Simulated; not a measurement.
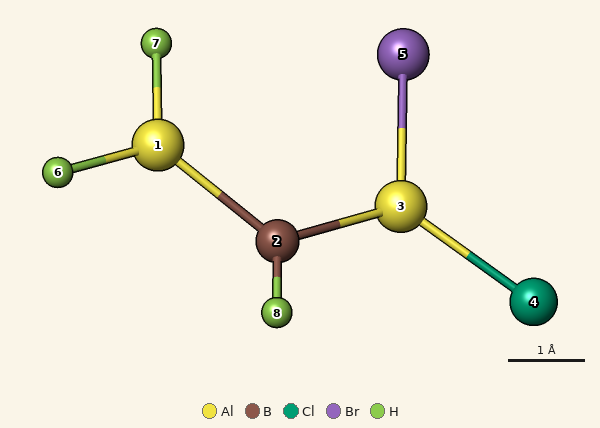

*The input geometry (ball-and-stick view, seen at an oblique angle; atoms are numbered from 1 in the order of the input). Sticks mark near contacts.*

## Al2BH3BrCl: geometry relaxation (part 1 of 2)

System: Al2BH3BrCl.
Method: RKS B3LYP-D4/def2-SVP.

It belongs to a series of runs on one base structure; here: end point A relaxed. Figures and captions count atoms from 1; the log counts them from 0 in places.

The program's output
```
The last accepted step is kept in [file] (removed where the run ends without a failure and the disk answers)
Engine: dft, x86_64-unknown-linux-gnu
Functional definition: B3LYP
  parameter a0 = 0.2
  parameter ax = 0.72
  parameter ac = 0.81
  exchange = (1 - a0 - ax)*slater_x + ax*b88_x + a0*exact_x
  correlation = (1 - ac)*vwn_rpa_c + ac*lyp_c
1174 factors; integrals over basis functions are off by at most 3.2e-4 eV
mean field evaluation 1: about -96472.4205 eV, gradient 2.5e1 eV
mean field evaluation 2: about -96472.9348 eV, gradient 2.2e1 eV
mean field evaluation 4: about -96474.6134 eV, gradient 9.9e-1 eV
mean field evaluation 8: about -96474.6279 eV, gradient 2.0e-2 eV
mean field -96474.62786644 eV, -3545.3771812403 hartree, gradient 6.6e-5 eV, S^2 0.000000; 0 other end points of the search recorded, 0 dependent functions left out
the calculation of the forces begins
reference -96474.62816919 eV, -3545.3771923659 hartree; 43, 43 occupied and 72, 72 virtual orbitals, 1174 factors
relax step   1: F+E_penalty+E_count = -96474.99418137 eV  Δ(F+E_penalty+E_count) = +0.000e0 eV  max|allowed force component| = 1.887e0 eV/Å  Δτ_max = 0.0000 Å  (26 SCF iters, accepted)
these checks for a lower state are left out or cut short: starts, cluster_reference, orbital_swaps, neighbouring_geometries, increment
1174 factors; integrals over basis functions are off by at most 3.3e-4 eV
mean field evaluation 16: about -96474.8289 eV, gradient 8.4e0 eV
mean field -96474.92199737 eV, -3545.3879903527 hartree, gradient 1.3e-5 eV, S^2 0.000000; 0 other end points of the search recorded, 0 dependent functions left out
[... from here on the field's lines of each further geometry are left out, up to the last ...]
relax step   2: F+E_penalty+E_count = -96475.28761107 eV  Δ(F+E_penalty+E_count) = -2.934e-1 eV  max|allowed force component| = 3.663e-1 eV/Å  Δτ_max = 0.1927 Å  (31 SCF iters, accepted)
relax step   3: F+E_penalty+E_count = -96475.30783953 eV  Δ(F+E_penalty+E_count) = -2.023e-2 eV  max|allowed force component| = 1.137e-1 eV/Å  Δτ_max = 0.0518 Å  (28 SCF iters, accepted)
relax step   4: F+E_penalty+E_count = -96475.31033819 eV  Δ(F+E_penalty+E_count) = -2.499e-3 eV  max|allowed force component| = 2.428e-2 eV/Å  Δτ_max = 0.0178 Å  (27 SCF iters, accepted)
relax step   5: F+E_penalty+E_count = -96475.31076983 eV  Δ(F+E_penalty+E_count) = -4.316e-4 eV  max|allowed force component| = 1.392e-2 eV/Å  Δτ_max = 0.0087 Å  (26 SCF iters, accepted)
relax step   6: F+E_penalty+E_count = -96475.31191136 eV  Δ(F+E_penalty+E_count) = -1.142e-3 eV  max|allowed force component| = 4.450e-2 eV/Å  Δτ_max = 0.0466 Å  (27 SCF iters, accepted)
relax step   7: F+E_penalty+E_count = -96475.31294600 eV  Δ(F+E_penalty+E_count) = -1.035e-3 eV  max|allowed force component| = 4.244e-2 eV/Å  Δτ_max = 0.0482 Å  (27 SCF iters, accepted)
relax step   8: F+E_penalty+E_count = -96475.31828070 eV  Δ(F+E_penalty+E_count) = -5.335e-3 eV  max|allowed force component| = 2.120e-1 eV/Å  Δτ_max = 0.1951 Å  (30 SCF iters, accepted)
relax step   9: F+E_penalty+E_count = -96475.32439680 eV  Δ(F+E_penalty+E_count) = -6.116e-3 eV  max|allowed force component| = 4.322e-1 eV/Å  Δτ_max = 0.1831 Å  (29 SCF iters, accepted)
relax step  10: F+E_penalty+E_count = -96475.35504262 eV  Δ(F+E_penalty+E_count) = -3.065e-2 eV  max|allowed force component| = 5.076e-1 eV/Å  Δτ_max = 0.1974 Å  (29 SCF iters, accepted)
relax step  11: F+E_penalty+E_count = -96475.40475504 eV  Δ(F+E_penalty+E_count) = -4.971e-2 eV  max|allowed force component| = 3.376e-1 eV/Å  Δτ_max = 0.1951 Å  (29 SCF iters, accepted)
relax step  12: F+E_penalty+E_count = -96475.46895369 eV  Δ(F+E_penalty+E_count) = -6.420e-2 eV  max|allowed force component| = 3.250e-1 eV/Å  Δτ_max = 0.2000 Å  (29 SCF iters, accepted)
relax step  13: F+E_penalty+E_count = -96475.52379018 eV  Δ(F+E_penalty+E_count) = -5.484e-2 eV  max|allowed force component| = 2.009e-1 eV/Å  Δτ_max = 0.2000 Å  (28 SCF iters, accepted)
relax step  14: F+E_penalty+E_count = -96475.55562115 eV  Δ(F+E_penalty+E_count) = -3.183e-2 eV  max|allowed force component| = 1.708e-1 eV/Å  Δτ_max = 0.1971 Å  (28 SCF iters, accepted)
relax step  15: F+E_penalty+E_count = -96475.57624725 eV  Δ(F+E_penalty+E_count) = -2.063e-2 eV  max|allowed force component| = 2.610e-1 eV/Å  Δτ_max = 0.1930 Å  (29 SCF iters, accepted)
relax step  16: F+E_penalty+E_count = -96475.60192192 eV  Δ(F+E_penalty+E_count) = -2.567e-2 eV  max|allowed force component| = 1.214e-1 eV/Å  Δτ_max = 0.2000 Å  (29 SCF iters, accepted)
relax step  17: F+E_penalty+E_count = -96475.61327345 eV  Δ(F+E_penalty+E_count) = -1.135e-2 eV  max|allowed force component| = 1.227e-1 eV/Å  Δτ_max = 0.2000 Å  (29 SCF iters, accepted)
relax step  18: F+E_penalty+E_count = -96475.62025452 eV  Δ(F+E_penalty+E_count) = -6.981e-3 eV  max|allowed force component| = 3.503e-1 eV/Å  Δτ_max = 0.1952 Å  (27 SCF iters, accepted)
relax step  19: F+E_penalty+E_count = -96475.62328332 eV  Δ(F+E_penalty+E_count) = -3.029e-3 eV  max|allowed force component| = 3.409e-1 eV/Å  Δτ_max = 0.1273 Å  (29 SCF iters, accepted)
relax step  20: F+E_penalty+E_count = -96475.64042766 eV  Δ(F+E_penalty+E_count) = -1.714e-2 eV  max|allowed force component| = 1.863e-1 eV/Å  Δτ_max = 0.2000 Å  (29 SCF iters, accepted)
relax step  21: F+E_penalty+E_count = -96475.64929474 eV  Δ(F+E_penalty+E_count) = -8.867e-3 eV  max|allowed force component| = 2.321e-1 eV/Å  Δτ_max = 0.1918 Å  (28 SCF iters, accepted)
relax step  22: F+E_penalty+E_count = -96475.65846507 eV  Δ(F+E_penalty+E_count) = -9.170e-3 eV  max|allowed force component| = 3.241e-1 eV/Å  Δτ_max = 0.1856 Å  (29 SCF iters, accepted)
relax step  23: F+E_penalty+E_count = -96475.66816081 eV  Δ(F+E_penalty+E_count) = -9.696e-3 eV  max|allowed force component| = 2.704e-1 eV/Å  Δτ_max = 0.1166 Å  (26 SCF iters, accepted)
relax step  24: F+E_penalty+E_count = -96475.67858255 eV  Δ(F+E_penalty+E_count) = -1.042e-2 eV  max|allowed force component| = 2.299e-1 eV/Å  Δτ_max = 0.1978 Å  (28 SCF iters, accepted)
relax step  25: F+E_penalty+E_count = -96475.68658354 eV  Δ(F+E_penalty+E_count) = -8.001e-3 eV  max|allowed force component| = 2.078e-1 eV/Å  Δτ_max = 0.1953 Å  (28 SCF iters, accepted)
relax step  26: F+E_penalty+E_count = -96475.69103067 eV  Δ(F+E_penalty+E_count) = -4.447e-3 eV  max|allowed force component| = 1.663e-1 eV/Å  Δτ_max = 0.1056 Å  (27 SCF iters, accepted)
relax step  27: F+E_penalty+E_count = -96475.68565629 eV  Δ(F+E_penalty+E_count) = +5.374e-3 eV  max|allowed force component| = 1.045e-1 eV/Å  Δτ_max = 0.2000 Å  (27 SCF iters, rejected (line search))
relax step  28: F+E_penalty+E_count = -96475.69340825 eV  Δ(F+E_penalty+E_count) = -2.378e-3 eV  max|allowed force component| = 1.260e-1 eV/Å  Δτ_max = 0.0535 Å  (26 SCF iters, accepted)
relax step  29: F+E_penalty+E_count = -96475.69455165 eV  Δ(F+E_penalty+E_count) = -1.143e-3 eV  max|allowed force component| = 8.336e-2 eV/Å  Δτ_max = 0.0495 Å  (26 SCF iters, accepted)
relax step  30: F+E_penalty+E_count = -96475.69507830 eV  Δ(F+E_penalty+E_count) = -5.267e-4 eV  max|allowed force component| = 4.200e-2 eV/Å  Δτ_max = 0.0404 Å  (26 SCF iters, accepted)
relax step  31: F+E_penalty+E_count = -96475.69529697 eV  Δ(F+E_penalty+E_count) = -2.187e-4 eV  max|allowed force component| = 2.430e-2 eV/Å  Δτ_max = 0.0125 Å  (25 SCF iters, accepted)
the calculation of the forces begins
reference -96475.34266483 eV, -3545.4034495966 hartree; 43, 43 occupied and 72, 72 virtual orbitals, 1174 factors
relax step  32: F+E_penalty+E_count = -96475.69537915 eV  Δ(F+E_penalty+E_count) = -8.218e-5 eV  max|allowed force component| = 1.472e-2 eV/Å  Δτ_max = 0.0163 Å  (25 SCF iters, accepted)
1174 factors; integrals over basis functions are off by at most 3.7e-4 eV
mean field evaluation 224: about -96475.3424 eV, gradient 2.1e-3 eV
```

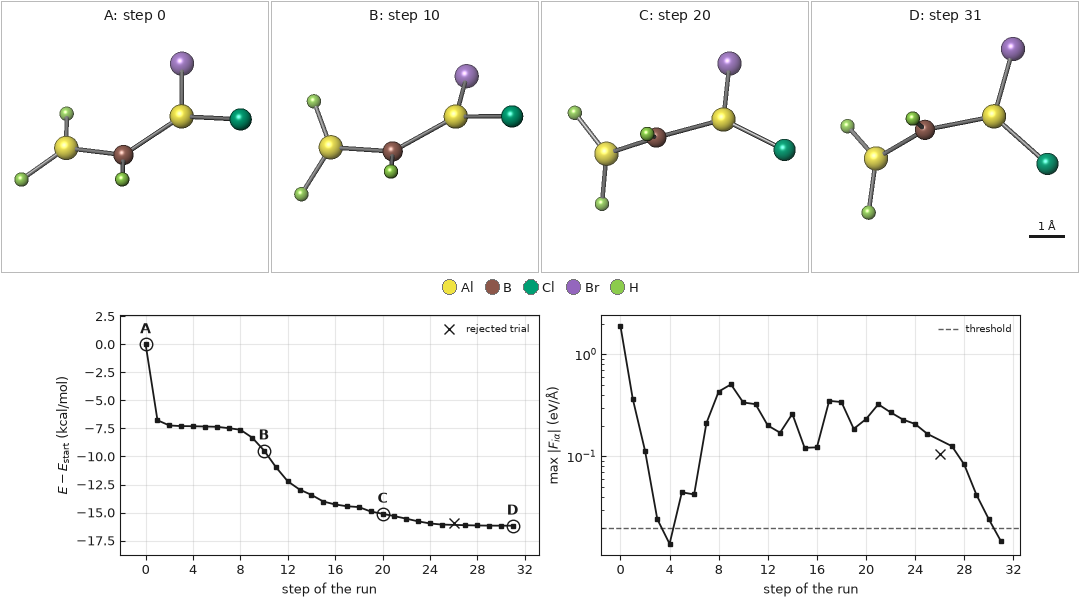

*Frames of the relaxation (ball-and-stick view, seen at a tilt) above the curves, on which the letters mark them (the first geometry is step 0 here and step 1 in the log).*

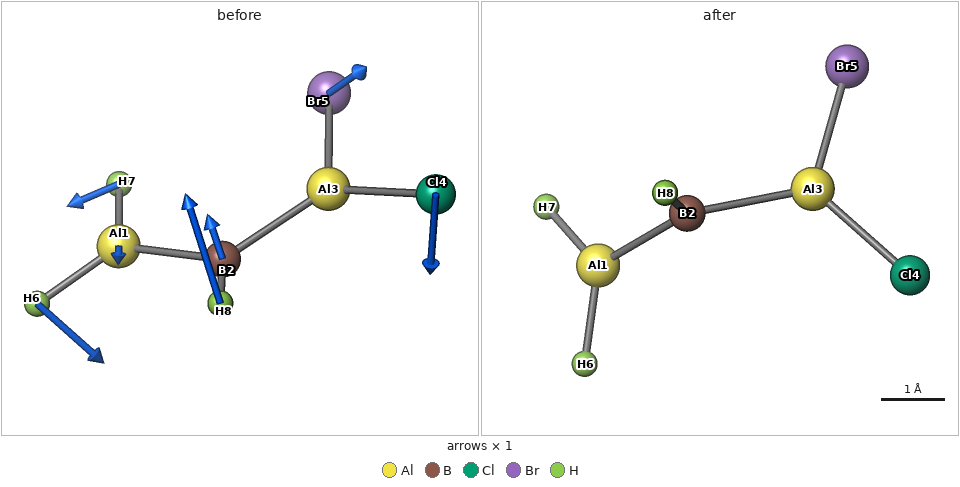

*Before (left) and after (right) the relaxation, at one scale (ball-and-stick view, seen at a tilt). The blue arrows give the displacements, at true length.*

After 31 geometry steps the energy has fallen by 16.2 kcal/mol. The largest force component goes from 1.9 to 0.015 eV/Å. The line search rejected the trial step at point 26 (counted from 0) and went back. The largest move after the best rigid fit is that of H8, 1.88 Å. By element the largest moves are H 1.88 Å, Cl 1.61 Å, Br 1.13 Å, B 0.77 Å, Al 0.32 Å. Among the contacts that change: Al3–Br5 2.383 → 2.268 Å, Al1–B2 2.041 → 2.105 Å, Al3–Cl4 2.175 → 2.112 Å, B2–H8 1.152 → 1.213 Å. Among the angles that change: Al1–B2–Al3 120.0° → 126.5°, Al3–B2–H8 120.8° → 114.8°, B2–Al3–Cl4 120.3° → 123.4°. (Atoms are counted from 1 in the order of the input.)

```
mean field -96475.34235153 eV, -3545.4034380831 hartree, gradient 1.6e-5 eV, S^2 0.000000; 1 other end points of the search recorded, 0 dependent functions left out
the calculation of the forces begins
reference -96475.34266483 eV, -3545.4034495966 hartree; 43, 43 occupied and 72, 72 virtual orbitals, 1174 factors
Total energy: -96475.69569245 eV, -3545.4164231224 hartree
Atom 0 at     0.045688     1.510884     1.228515 Å, force    -0.004662     0.007150    -0.014715 eV/Å
Atom 1 at     0.398643    -0.445700     0.537005 Å, force     0.003933    -0.004402    -0.001014 eV/Å
Atom 2 at    -0.219629    -1.248845    -1.293895 Å, force    -0.001641     0.007312     0.002668 eV/Å
Atom 3 at    -2.052094    -2.265070    -1.558272 Å, force    -0.004299    -0.002689     0.002453 eV/Å
Atom 4 at     1.071211    -0.932961    -3.132380 Å, force     0.005070    -0.001084    -0.004057 eV/Å
Atom 5 at    -1.253997     1.838214     2.085387 Å, force     0.000109    -0.001077     0.005655 eV/Å
Atom 6 at     1.050294     2.685036     0.849735 Å, force     0.000135    -0.003337     0.006296 eV/Å
Atom 7 at     1.052083    -1.198659     1.228105 Å, force     0.001356    -0.001873     0.002713 eV/Å
Dipole moment:     0.136714     0.060656     0.369575 e Å
```

Trajectory as extended XYZ (Å, eV, eV/Å), 32 frames, from step=1 to step=32
```
8
Properties=species:S:1:pos:R:3:forces:R:3 step=1 energy=-96474.99418
Al    0.2866    1.4412    1.0892    0.3387   1.8869   0.1939
B    -0.2968   -0.4751    0.6982    0.2153  -0.0289  -0.8074
Al   -0.1746   -1.2230   -1.2310    0.1752  -0.5753  -1.3745
Cl   -0.6355   -3.3104   -1.6298    0.2164   0.8591  -0.0474
Br    0.6430    0.1530   -2.9966   -0.4671  -0.8102   0.8771
H     0.1231    2.0897    2.5563    0.0870  -0.0891  -0.2091
H     0.7903    2.4112   -0.1114   -0.0497  -0.2345   0.3807
H    -0.6439   -1.1437    1.5693   -0.5158  -1.0079   0.9868
8
Properties=species:S:1:pos:R:3:forces:R:3 step=2 energy=-96475.28761
Al    0.2675    1.5583    1.1286    0.2194   0.3663   0.0679
B    -0.2563   -0.4578    0.6832   -0.1717  -0.0955  -0.2258
Al   -0.1799   -1.2988   -1.2569    0.0775  -0.3354  -0.0895
Cl   -0.6116   -3.3234   -1.7578    0.0116   0.2315   0.0646
Br    0.5656   -0.0206   -2.9647    0.0121   0.0731  -0.1661
H     0.1502    2.1645    2.5994   -0.0315  -0.0248  -0.0445
H     0.8297    2.5079   -0.0185   -0.0327   0.0052   0.0522
H    -0.6731   -1.1872    1.5309   -0.0847  -0.2204   0.3412
8
Properties=species:S:1:pos:R:3:forces:R:3 step=3 energy=-96475.30784
Al    0.2876    1.5699    1.1337   -0.0854   0.0627   0.0156
B    -0.2975   -0.4677    0.6861    0.1137  -0.0399  -0.0212
Al   -0.1574   -1.3062   -1.2707   -0.0548  -0.0564   0.0484
Cl   -0.6095   -3.3124   -1.7653   -0.0043  -0.0069   0.0094
Br    0.5579   -0.0424   -3.0111    0.0161   0.0439  -0.0389
H     0.1436    2.1710    2.6002    0.0114  -0.0138   0.0111
H     0.8393    2.5354    0.0003    0.0311  -0.0156   0.0013
H    -0.6717   -1.2047    1.5710   -0.0278   0.0260  -0.0257
8
Properties=species:S:1:pos:R:3:forces:R:3 step=4 energy=-96475.31034
Al    0.2787    1.5784    1.1369    0.0050  -0.0110  -0.0060
B    -0.2804   -0.4686    0.6811   -0.0002   0.0053  -0.0063
Al   -0.1586   -1.3142   -1.2735    0.0149  -0.0090   0.0243
Cl   -0.6121   -3.3211   -1.7624   -0.0078   0.0005   0.0048
Br    0.5528   -0.0414   -3.0141   -0.0086   0.0061  -0.0136
H     0.1415    2.1708    2.6076   -0.0125  -0.0079   0.0006
H     0.8465    2.5372    0.0058    0.0055   0.0059   0.0072
H    -0.6761   -1.1982    1.5627    0.0037   0.0101  -0.0108
8
Properties=species:S:1:pos:R:3:forces:R:3 step=5 energy=-96475.31077
Al    0.2796    1.5796    1.1372    0.0080  -0.0118  -0.0045
B    -0.2767   -0.4670    0.6785   -0.0019   0.0072  -0.0062
Al   -0.1553   -1.3167   -1.2732    0.0139   0.0024   0.0040
Cl   -0.6133   -3.3231   -1.7590   -0.0047  -0.0011   0.0047
Br    0.5466   -0.0432   -3.0185   -0.0105  -0.0029  -0.0041
H     0.1349    2.1671    2.6090   -0.0121  -0.0037   0.0001
H     0.8526    2.5409    0.0108    0.0050   0.0058   0.0074
H    -0.6761   -1.1947    1.5594    0.0022   0.0040  -0.0015
8
Properties=species:S:1:pos:R:3:forces:R:3 step=6 energy=-96475.31191
Al    0.2854    1.5832    1.1410    0.0128   0.0026   0.0077
B    -0.2616   -0.4604    0.6676   -0.0035   0.0112  -0.0040
Al   -0.1436   -1.3235   -1.2758   -0.0043   0.0235  -0.0445
Cl   -0.6152   -3.3307   -1.7444    0.0065  -0.0074   0.0080
Br    0.5150   -0.0575   -3.0462   -0.0099  -0.0162   0.0228
H     0.1001    2.1558    2.6147   -0.0107   0.0029  -0.0081
H     0.8857    2.5569    0.0394    0.0063  -0.0037   0.0064
H    -0.6736   -1.1808    1.5478    0.0028  -0.0130   0.0118
8
Properties=species:S:1:pos:R:3:forces:R:3 step=7 energy=-96475.31295
Al    0.2929    1.5852    1.1444    0.0009   0.0097   0.0118
B    -0.2508   -0.4558    0.6577    0.0013   0.0055   0.0074
Al   -0.1398   -1.3277   -1.2814   -0.0250   0.0388  -0.0424
Cl   -0.6131   -3.3394   -1.7286    0.0170  -0.0046  -0.0001
Br    0.4825   -0.0608   -3.0645   -0.0072  -0.0257   0.0214
H     0.0595    2.1531    2.6142   -0.0074   0.0048  -0.0228
H     0.9267    2.5629    0.0641    0.0120  -0.0146   0.0132
H    -0.6658   -1.1746    1.5383    0.0086  -0.0139   0.0115
8
Properties=species:S:1:pos:R:3:forces:R:3 step=8 energy=-96475.31828
Al    0.3144    1.5921    1.1586    0.0018   0.1321   0.0709
B    -0.2179   -0.4401    0.6306    0.0091   0.0100   0.0329
Al   -0.1389   -1.3319   -1.3001   -0.0793   0.0571  -0.0850
Cl   -0.5900   -3.3639   -1.6832    0.0449   0.0255  -0.0041
Br    0.3537   -0.0788   -3.1374   -0.0083  -0.0540   0.0669
H    -0.0991    2.1609    2.6050    0.0379  -0.0322  -0.2120
H     1.0979    2.5658    0.1576   -0.0437  -0.1202   0.1262
H    -0.6280   -1.1611    1.5132    0.0376  -0.0183   0.0043
8
Properties=species:S:1:pos:R:3:forces:R:3 step=9 energy=-96475.32440
Al    0.3279    1.5901    1.1664    0.0288   0.3235   0.1276
B    -0.1977   -0.4366    0.6189    0.0165   0.0304   0.0633
Al   -0.1509   -1.3319   -1.3111   -0.1053   0.0835  -0.1587
Cl   -0.5564   -3.3816   -1.6624    0.0625   0.0726  -0.0049
Br    0.2357   -0.0697   -3.1764   -0.0193  -0.1088   0.1448
H    -0.2407    2.2030    2.5653    0.1293  -0.1240  -0.4322
H     1.2595    2.5366    0.2385   -0.1745  -0.2576   0.2606
H    -0.5852   -1.1670    1.5050    0.0621  -0.0196  -0.0006
```

Cost: the B3LYP-D4/def2-SVP relaxation behind this (8 atoms in its input) took 96 s of wall time on 2 threads of Intel Xeon at 2.8 GHz (Skylake/Cascade Lake), with a peak memory of 0.33 GiB. Command: `dft run input.yaml --threads 2 --pin off --max-ram 3072MiB --backend cpu --events-out ev --progress --plain --runs-dir out`. The host was shared with other jobs. The program was a development build.
